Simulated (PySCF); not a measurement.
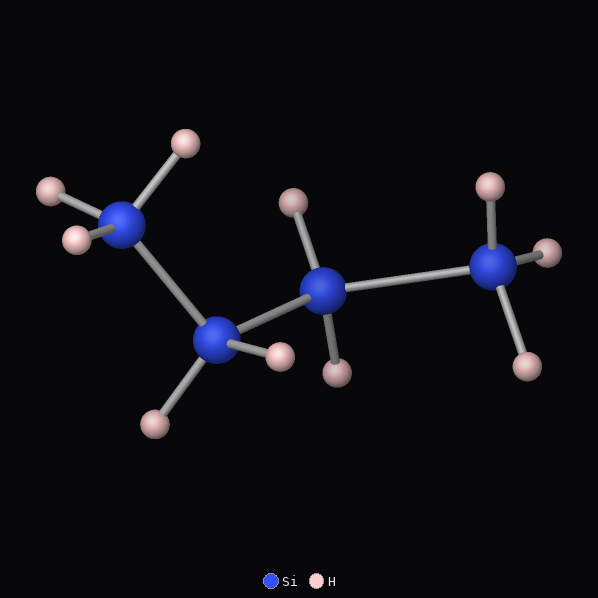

Ball-and-stick drawing of a structure. Every bond is drawn as one stick, whatever its order.

Geometry: a frame of a GFN2-xTB molecular-dynamics simulation, not a minimum.

Question: Which formula does it have?

Answer: Si₄H₁₀, 14 atoms: 4 silicon and 10 hydrogen.

Question: Name functional groups in it.

Answer: Among them: Si–H bond.

Question: Count the bonded pairs by element.

Answer: 10 Si–H, 3 Si–Si.

Question: Does it have rings?

Answer: It has no ring.

Question: What is its SMILES?

Answer: [SiH3][SiH2][SiH2][SiH3]

The PBE0/pcSseg-1 NMR shielding run behind this (14 atoms in its input) needed 34 s on one thread (processor not recorded).
